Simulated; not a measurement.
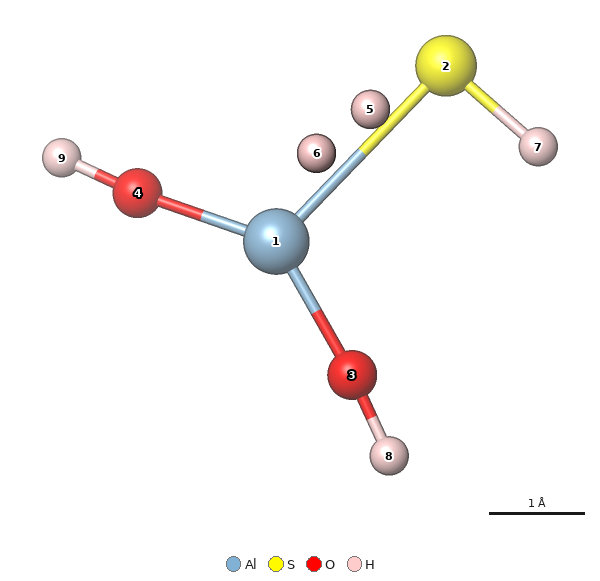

**Figure 1.** The structure as given in the input (ball-and-stick view, seen at a tilt; atoms are numbered from 1 in the order of the input). Sticks mark near contacts.

**Run report: AlH5SO2, geometry relaxation**

The run: geometry relaxation of AlH5SO2. Method and program: RKS PBE/def2-SVP.

The input holds or restrains some coordinates. It belongs to a series of runs on one base structure; here: pulled along the bonds that form and break, towards end A. Figures and captions count atoms from 1; the log counts them from 0 in places.

### Input
```yaml
crystal:
  periodic: [false, false, false]
  atoms:
    - { symbol: Al, position_ang: [-0.5543, -0.1853, -0.0508] }
    - { symbol: S, position_ang: [1.5897, 1.1643, -0.7799] }
    - { symbol: O, position_ang: [-0.1422, -1.7671, -0.0592] }
    - { symbol: O, position_ang: [-1.8925, 0.7108, -0.2956] }
    - { symbol: H, position_ang: [0.9202, 0.8682, 0.8618] }
    - { symbol: H, position_ang: [0.3423, 0.5423, 1.5852] }
    - { symbol: H, position_ang: [2.3337, 0.0707, -0.6738] }
    - { symbol: H, position_ang: [0.0101, -2.6987, -0.0935] }
    - { symbol: H, position_ang: [-2.607, 1.2948, -0.4942] }
basis:
  gaussian: { orbitals: def2-SVP }
hamiltonian:
  xc: pbe
relax:
  f_tol: 0.15
  max_steps: 25
  restrain:
    - { distance: [0, 5], at: 2.82, k: 30.0 }
    - { distance: [4, 1], at: 2.66, k: 30.0 }
    - { distance: [0, 1], at: 2.26, k: 30.0 }
    - { distance: [4, 5], at: 0.62, k: 30.0 }
```

Run as:
```bash
dft run input.yaml --threads 2 --pin off --max-ram 3072MiB --backend cpu --events-out ev --progress --plain --runs-dir out
```

### The program's output
```
The last accepted step is kept in [file] (removed where the run ends without a failure and the disk answers)
Engine: dft, aarch64-unknown-linux-gnu
Functional definition: PBE
  parameter kappa = 0.804
  parameter beta = 0.06672455060314922
  exchange = pbe_x(kappa = kappa, mu = beta*pi^2/3)
  correlation = pbe_c(beta = beta)
974 factors; their error is unknown
mean field evaluation 1: about -21575.5827 eV, gradient 8.4e1 eV
mean field evaluation 2: about -21523.6333 eV, gradient 1.8e2 eV
mean field evaluation 4: about -21587.7154 eV, gradient 1.1e1 eV
mean field evaluation 8: about -21588.0860 eV, gradient 2.4e-1 eV
mean field evaluation 16: about -21588.0405 eV, gradient 2.0e-4 eV
mean field -21588.04052819 eV, -793.3458565114 hartree, gradient 6.0e-5 eV, S^2 0.000000; 0 other end points of the search recorded, 0 dependent functions left out
the calculation of the forces begins
reference -21588.04056606 eV, -793.3458579034 hartree; 25, 25 occupied and 64, 64 virtual orbitals, 974 factors
relax step   1: F+E_penalty+E_count = -21588.04052819 eV  Δ(F+E_penalty+E_count) = +0.000e0 eV  max|allowed force component| = 2.730e0 eV/Å  E_restraint = 25.26829487 eV  max|allowed force component, restraints' pulls added| = 3.214e1 eV/Å  Δτ_max = 0.0000 Å  (27 SCF iters, accepted)
  distance Al 0 - H 5 = 2.0024 Å
  distance H 4 - S 1 = 1.7975 Å
  distance Al 0 - S 1 = 2.6362 Å
  distance H 4 - H 5 = 0.9816 Å
these checks for a lower state are left out or cut short: starts, cluster_reference, orbital_swaps, neighbouring_geometries, increment
974 factors; their error is unknown
mean field -21588.33099253 eV, -793.3565308792 hartree, gradient 1.5e-5 eV, S^2 0.000000; 0 other end points of the search recorded, 0 dependent functions left out
[... from here on the field's lines of each further geometry are left out, up to the last ...]
relax step   2: F+E_penalty+E_count = -21588.33099253 eV  Δ(F+E_penalty+E_count) = -2.905e-1 eV  max|allowed force component| = 2.867e0 eV/Å  E_restraint = 11.58491989 eV  max|allowed force component, restraints' pulls added| = 2.029e1 eV/Å  Δτ_max = 0.1949 Å  (32 SCF iters, accepted)
relax step   3: F+E_penalty+E_count = -21588.64512724 eV  Δ(F+E_penalty+E_count) = -3.141e-1 eV  max|allowed force component| = 3.501e0 eV/Å  E_restraint = 2.91758071 eV  max|allowed force component, restraints' pulls added| = 9.432e0 eV/Å  Δτ_max = 0.1940 Å  (32 SCF iters, accepted)
relax step   4: F+E_penalty+E_count = -21588.88798328 eV  Δ(F+E_penalty+E_count) = -2.429e-1 eV  max|allowed force component| = 4.289e0 eV/Å  E_restraint = 0.04607994 eV  max|allowed force component, restraints' pulls added| = 3.910e0 eV/Å  Δτ_max = 0.1902 Å  (34 SCF iters, accepted)
relax step   5: F+E_penalty+E_count = -21589.07777861 eV  Δ(F+E_penalty+E_count) = -1.898e-1 eV  max|allowed force component| = 2.637e0 eV/Å  E_restraint = 0.11266886 eV  max|allowed force component, restraints' pulls added| = 3.996e-1 eV/Å  Δτ_max = 0.1356 Å  (28 SCF iters, accepted)
relax step   6: F+E_penalty+E_count = -21589.12401573 eV  Δ(F+E_penalty+E_count) = -4.624e-2 eV  max|allowed force component| = 1.898e0 eV/Å  E_restraint = 0.15106358 eV  max|allowed force component, restraints' pulls added| = 4.808e-1 eV/Å  Δτ_max = 0.1063 Å  (28 SCF iters, accepted)
relax step   7: F+E_penalty+E_count = -21589.17888159 eV  Δ(F+E_penalty+E_count) = -5.487e-2 eV  max|allowed force component| = 1.917e0 eV/Å  E_restraint = 0.14309201 eV  max|allowed force component, restraints' pulls added| = 1.231e0 eV/Å  Δτ_max = 0.2000 Å  (33 SCF iters, accepted)
relax step   8: F+E_penalty+E_count = -21589.25193758 eV  Δ(F+E_penalty+E_count) = -7.306e-2 eV  max|allowed force component| = 2.212e0 eV/Å  E_restraint = 0.12747974 eV  max|allowed force component, restraints' pulls added| = 1.806e0 eV/Å  Δτ_max = 0.2000 Å  (33 SCF iters, accepted)
relax step   9: F+E_penalty+E_count = -21589.35144919 eV  Δ(F+E_penalty+E_count) = -9.951e-2 eV  max|allowed force component| = 2.256e0 eV/Å  E_restraint = 0.12770746 eV  max|allowed force component, restraints' pulls added| = 4.387e-1 eV/Å  Δτ_max = 0.2000 Å  (32 SCF iters, accepted)
relax step  10: F+E_penalty+E_count = -21589.38056718 eV  Δ(F+E_penalty+E_count) = -2.912e-2 eV  max|allowed force component| = 2.236e0 eV/Å  E_restraint = 0.12510254 eV  max|allowed force component, restraints' pulls added| = 5.058e-1 eV/Å  Δτ_max = 0.1990 Å  (33 SCF iters, accepted)
relax step  11: F+E_penalty+E_count = -21589.38574662 eV  Δ(F+E_penalty+E_count) = -5.179e-3 eV  max|allowed force component| = 2.209e0 eV/Å  E_restraint = 0.12734630 eV  max|allowed force component, restraints' pulls added| = 2.805e-1 eV/Å  Δτ_max = 0.0516 Å  (27 SCF iters, accepted)
the calculation of the forces begins
reference -21589.38847176 eV, -793.3953925240 hartree; 25, 25 occupied and 64, 64 virtual orbitals, 974 factors
relax step  12: F+E_penalty+E_count = -21589.38843487 eV  Δ(F+E_penalty+E_count) = -2.688e-3 eV  max|allowed force component| = 2.238e0 eV/Å  E_restraint = 0.12563343 eV  max|allowed force component, restraints' pulls added| = 6.494e-2 eV/Å  Δτ_max = 0.0438 Å  (29 SCF iters, accepted)
```

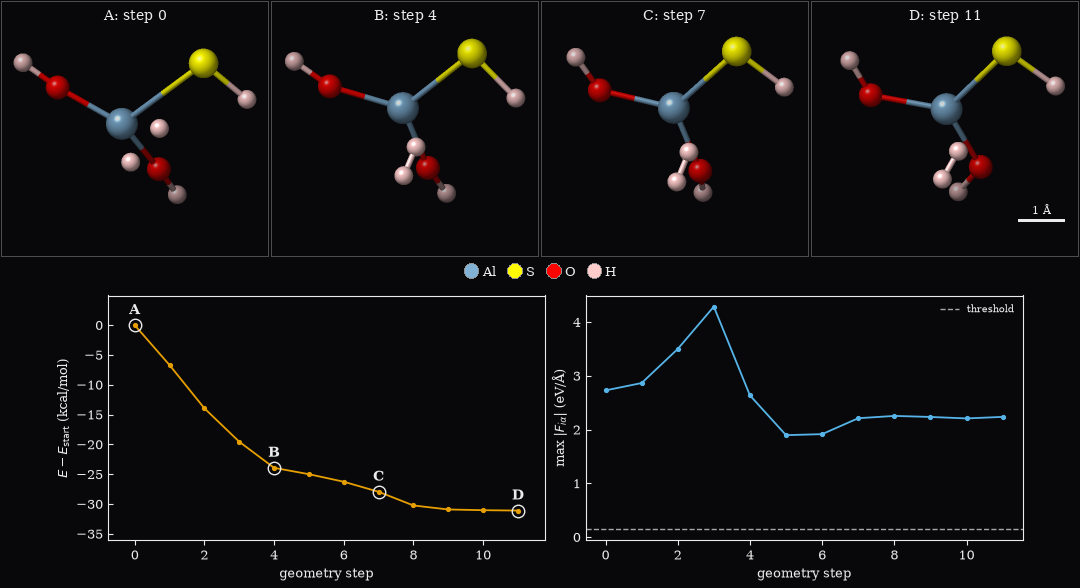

**Figure 2.** Frames of the restrained relaxation (ball-and-stick view, seen at a tilt) above the curves, on which the letters mark them (the first geometry is step 0 here and step 1 in the log).

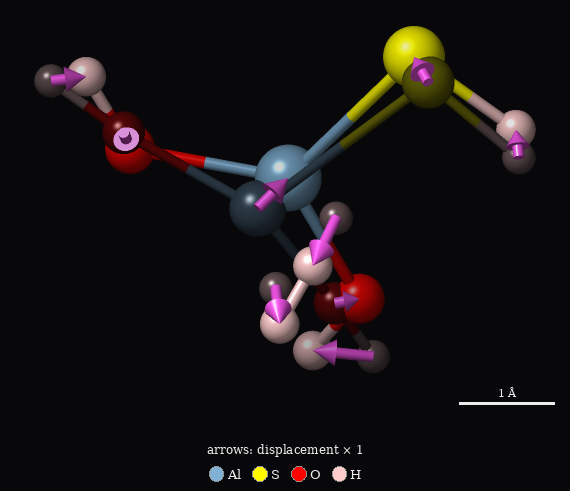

**Figure 3.** Start (faint) and end (solid) with the displacements as pink arrows, at true length (ball-and-stick view, seen at a tilt). The two geometries are laid on each other by the best rigid fit. The energy falls by 31.1 kcal/mol in 11 geometry steps. The largest force component goes from 2.7 to 2.2 eV/Å. H5 moves most after the best rigid fit: 0.66 Å. Largest moves by element: H 0.66 Å, Al 0.47 Å, S 0.39 Å, O 0.39 Å. Distances before and after: Al1–S2 2.636 → 2.242 Å, H5–H6 0.982 → 0.709 Å, Al1–O3 1.635 → 1.714 Å, S2–H7 1.327 → 1.364 Å. New bonds form: H5–H6 (0.98 → 0.71 Å). Among the angles that change: Al1–O3–H8 174.4° → 121.3°, Al1–O4–H9 173.6° → 124.2°, O3–Al1–O4 137.6° → 120.1°. (Atoms are counted from 1 in the order of the input.)

```
  distance Al 0 - H 5 = 2.8190 Å
  distance H 4 - S 1 = 2.6673 Å
  distance Al 0 - S 1 = 2.2421 Å
  distance H 4 - H 5 = 0.7095 Å
974 factors; their error is unknown
mean field -21589.38843487 eV, -793.3953911685 hartree, gradient 9.4e-6 eV, S^2 0.000000; 1 other end points of the search recorded, 0 dependent functions left out
the calculation of the forces begins
reference -21589.38847176 eV, -793.3953925240 hartree; 25, 25 occupied and 64, 64 virtual orbitals, 974 factors
Total energy: -21589.38847176 eV, -793.3953925240 hartree
Atom 0 at    -0.312260    -0.163217    -0.459934 Å, force     0.417927     0.271704    -0.115574 eV/Å
Atom 1 at     1.348590     1.208984    -1.080916 Å, force    -0.355904    -0.297040    -0.065165 eV/Å
Atom 2 at     0.113106    -1.795519    -0.154855 Å, force    -0.025265     0.018862    -0.006223 eV/Å
Atom 3 at    -1.952006     0.327817    -0.379582 Å, force    -0.006355     0.005262    -0.000245 eV/Å
Atom 4 at     0.833487     0.871479     1.514276 Å, force     1.044945     0.949755    -2.050550 eV/Å
Atom 5 at     0.547948     0.612901     2.110031 Å, force    -1.099791    -0.986453     2.237740 eV/Å
Atom 6 at     2.254019     0.196964    -0.953098 Å, force    -0.000664    -0.005354     0.001439 eV/Å
Atom 7 at    -0.561985    -2.465090     0.042420 Å, force     0.026321     0.039609    -0.004942 eV/Å
Atom 8 at    -2.270899     1.205681    -0.638342 Å, force    -0.001214     0.003654     0.003519 eV/Å
Dipole moment:    -0.228091    -0.047632     0.067738 e Å
```

### Trajectory as extended XYZ (Å, eV, eV/Å), 12 frames, from step=1 to step=12
```
9
Properties=species:S:1:pos:R:3:forces:R:3 step=1 energy=-21588.04053
Al   -0.5543   -0.1853   -0.0508    2.7303   1.6705   0.3249
S     1.5897    1.1643   -0.7799   -1.4387   0.2644  -0.2198
O    -0.1422   -1.7671   -0.0592   -0.0297  -0.4473   0.0224
O    -1.8925    0.7108   -0.2956   -0.6226  -0.0006   0.0045
H     0.9202    0.8682    0.8618   -0.4933  -0.2925   0.5096
H     0.3423    0.5423    1.5852   -0.1786  -0.1353  -0.5575
H     2.3337    0.0707   -0.6738    0.5405  -0.8198   0.0954
H     0.0101   -2.6987   -0.0935   -0.0025  -0.6344  -0.0310
H    -2.6070    1.2948   -0.4942   -0.5054   0.3950  -0.1486
9
Properties=species:S:1:pos:R:3:forces:R:3 step=2 energy=-21588.33099
Al   -0.5279   -0.1813   -0.1971    2.8670   1.6635  -0.7171
S     1.5623    1.1417   -0.8977   -1.6070  -0.4224  -0.3172
O    -0.1415   -1.7713   -0.0692   -0.1530  -0.1810   0.1947
O    -1.8948    0.7118   -0.3062   -0.4199  -0.1830   0.2157
H     0.8371    0.8285    1.0336    0.1181   0.1310   0.0048
H     0.4335    0.6114    1.6866   -0.5995  -0.3568   0.6456
H     2.3364    0.0667   -0.6735    0.2795  -0.4303   0.0691
H     0.0089   -2.7047   -0.0875   -0.0144  -0.5970   0.0111
H    -2.6140    1.2973   -0.4890   -0.4708   0.3759  -0.1066
9
Properties=species:S:1:pos:R:3:forces:R:3 step=3 energy=-21588.64513
Al   -0.4781   -0.1663   -0.3835    2.0974   1.1874  -0.5750
S     1.5049    1.0940   -1.0361   -1.2251  -0.9280  -0.0124
O    -0.1417   -1.7674   -0.0722   -0.2355   0.1600   0.1087
O    -1.8877    0.7129   -0.3084   -0.0531  -0.3642   0.1451
H     0.7966    0.8180    1.2231    1.7246   0.9638  -2.9813
H     0.4819    0.6539    1.8142   -1.9167  -1.0285   3.5008
H     2.3361    0.0661   -0.6735   -0.1612   0.0937  -0.0749
H     0.0075   -2.7079   -0.0805   -0.0655  -0.2332  -0.0271
H    -2.6195    1.2968   -0.4830   -0.1649   0.1490  -0.0840
9
Properties=species:S:1:pos:R:3:forces:R:3 step=4 energy=-21588.88798
Al   -0.4165   -0.1456   -0.5357    0.5778   0.2153   0.2121
S     1.4088    1.0126   -1.1685    0.0015  -0.5231   0.0611
O    -0.1520   -1.7506   -0.0854   -0.2188   0.3446  -0.0368
O    -1.8613    0.7005   -0.3257    0.1773  -0.3806  -0.0476
H     0.8139    0.8487    1.4100    2.3551   1.3359  -4.0545
H     0.4983    0.6755    1.9701   -2.4144  -1.3432   4.2888
H     2.3105    0.0718   -0.6841   -0.5130   0.3321  -0.2661
H     0.0034   -2.6957   -0.0891   -0.0789   0.0569  -0.0795
H    -2.6051    1.2827   -0.4915    0.1133  -0.0379  -0.0776
9
Properties=species:S:1:pos:R:3:forces:R:3 step=5 energy=-21589.07778
Al   -0.3882   -0.1231   -0.4552    0.3025   0.1521  -0.1923
S     1.4045    1.0308   -1.1605   -0.0079  -0.5849   0.1708
O    -0.1667   -1.7523   -0.0834   -0.1336   0.2720   0.0652
O    -1.8681    0.6804   -0.3514    0.1497  -0.3016   0.0529
H     0.7630    0.8855    1.4134    0.7656   0.8805  -2.4391
H     0.5942    0.6775    2.0659   -0.7902  -0.8860   2.6375
H     2.2799    0.0406   -0.7347   -0.3996   0.3899  -0.2199
H    -0.0135   -2.6975   -0.1323   -0.0605   0.1275  -0.0471
H    -2.6051    1.2581   -0.5619    0.1739  -0.0494  -0.0280
9
Properties=species:S:1:pos:R:3:forces:R:3 step=6 energy=-21589.12402
Al   -0.3968   -0.1274   -0.4722    0.3843   0.1910  -0.1233
S     1.3980    1.0307   -1.1640   -0.0027  -0.5585   0.1553
O    -0.1692   -1.7513   -0.0868   -0.1380   0.2621   0.0560
O    -1.8733    0.6764   -0.3558    0.1254  -0.2990   0.0510
H     0.8636    0.8802    1.4474    0.9812   0.6022  -1.7264
H     0.5304    0.6885    2.0544   -1.0500  -0.6222   1.8976
H     2.2756    0.0462   -0.7340   -0.3884   0.3578  -0.2239
H    -0.0162   -2.6963   -0.1282   -0.0575   0.0947  -0.0501
H    -2.6119    1.2530   -0.5608    0.1458  -0.0282  -0.0364
9
Properties=species:S:1:pos:R:3:forces:R:3 step=7 energy=-21589.17888
Al   -0.3875   -0.1089   -0.4619    0.7839   0.5284  -0.2770
S     1.3753    1.1192   -1.1087   -0.6766   0.1734  -0.1793
O    -0.1360   -1.6819    0.0183    0.2682  -0.1202   0.2138
O    -1.9388    0.5141   -0.4526   -1.2309   0.7937  -0.1541
H     0.9531    0.8237    1.5128    1.0718   0.7902  -1.7276
H     0.5969    0.5830    2.0848   -1.1585  -0.8091   1.9165
H     2.2449    0.1261   -0.8571    0.2856  -0.3877   0.0957
H    -0.1644   -2.6296   -0.0655   -0.1162  -0.3292  -0.0658
H    -2.5434    1.2543   -0.6701    0.7726  -0.6395   0.1779
9
Properties=species:S:1:pos:R:3:forces:R:3 step=8 energy=-21589.25194
Al   -0.3655   -0.1198   -0.4589    0.4744   0.7587  -0.2336
S     1.3436    1.1864   -1.0901   -0.3871  -0.2292  -0.1198
O    -0.0379   -1.6640    0.0776    0.2002  -1.8063   0.0640
O    -1.9806    0.3956   -0.4665   -0.7894   1.0099  -0.1932
H     0.8365    0.8436    1.5055    0.7967   1.1478  -2.0204
H     0.6253    0.5310    2.1069   -0.8435  -1.1609   2.2125
H     2.2122    0.1460   -0.9522    0.0236  -0.0091   0.0356
H    -0.2873   -2.6071   -0.0493    0.1184   1.0988   0.1117
H    -2.3463    1.2882   -0.6729    0.4068  -0.8097   0.1433
9
Properties=species:S:1:pos:R:3:forces:R:3 step=9 energy=-21589.35145
Al   -0.3671   -0.1563   -0.4011    0.5051  -0.1074  -0.1447
S     1.2936    1.1707   -1.1154   -0.3018  -0.2738   0.0114
O     0.0638   -1.7821   -0.0477    0.0602   0.3143  -0.0714
O    -1.9878    0.3991   -0.3344   -0.0485   0.0314  -0.0612
H     0.8796    0.8971    1.5065    0.9059   0.9494  -2.0784
H     0.6254    0.6332    2.1149   -0.9725  -0.9959   2.2555
H     2.2192    0.1989   -0.8628   -0.0507   0.0123  -0.0343
H    -0.4579   -2.5944   -0.1151   -0.1185   0.1308   0.0472
H    -2.2686    1.2338   -0.7448    0.0209  -0.0610   0.0760
9
Properties=species:S:1:pos:R:3:forces:R:3 step=10 energy=-21589.38057
Al   -0.3221   -0.1502   -0.4668    0.2883   0.4806  -0.0817
S     1.3418    1.2208   -1.0865   -0.3588  -0.3898  -0.0496
O     0.1162   -1.7593   -0.1128   -0.2027  -0.5058   0.0466
O    -1.9645    0.3412   -0.3864    0.0173   0.0348  -0.0400
H     0.8479    0.8468    1.5072    1.0199   0.9602  -2.0483
H     0.5683    0.5885    2.1059   -1.0717  -0.9864   2.2365
H     2.2126    0.1802   -0.9303    0.0234   0.0528  -0.0184
H    -0.5241   -2.4842    0.0368    0.2722   0.3974  -0.0615
H    -2.2761    1.2162   -0.6672    0.0122  -0.0438   0.0166
9
Properties=species:S:1:pos:R:3:forces:R:3 step=11 energy=-21589.38575
Al   -0.3291   -0.1577   -0.4478    0.4150   0.3716  -0.1641
S     1.3446    1.1936   -1.0817   -0.3293  -0.2660  -0.0658
O     0.1124   -1.7760   -0.1321   -0.1074  -0.2805   0.0412
O    -1.9717    0.3327   -0.3833    0.0121   0.0965  -0.0251
H     0.8273    0.8930    1.5176    0.9221   1.0434  -2.0206
H     0.5746    0.6004    2.1133   -0.9774  -1.0839   2.2089
H     2.2558    0.1847   -0.9467   -0.0712   0.0212   0.0070
H    -0.5383   -2.4860    0.0121    0.1216   0.1790  -0.0102
H    -2.2756    1.2154   -0.6513    0.0144  -0.0813   0.0287
9
Properties=species:S:1:pos:R:3:forces:R:3 step=12 energy=-21589.38844
Al   -0.3123   -0.1632   -0.4599    0.4179   0.2717  -0.1156
S     1.3486    1.2090   -1.0809   -0.3559  -0.2970  -0.0652
O     0.1131   -1.7955   -0.1549   -0.0253   0.0189  -0.0062
O    -1.9520    0.3278   -0.3796   -0.0064   0.0053  -0.0002
H     0.8335    0.8715    1.5143    1.0449   0.9498  -2.0505
H     0.5479    0.6129    2.1100   -1.0998  -0.9865   2.2377
H     2.2540    0.1970   -0.9531   -0.0007  -0.0054   0.0014
H    -0.5620   -2.4651    0.0424    0.0263   0.0396  -0.0049
H    -2.2709    1.2057   -0.6383   -0.0012   0.0037   0.0035
```

### Results in brief

| quantity | value |
| --- | --- |
| outcome | converged under the restraints of the input |
| total energy | −21589.3885 eV |
| mean-field energy | −21589.3885 eV |
| largest force (length of the vector) at the end, held atoms and coordinates included | 2.681 eV/Å |
| hardware | 2 threads of Arm Neoverse V1, 24 GiB of memory available, shared host |
| wall time | 20 s (CPU time 39 s) |
| peak memory | 0.12 GiB |
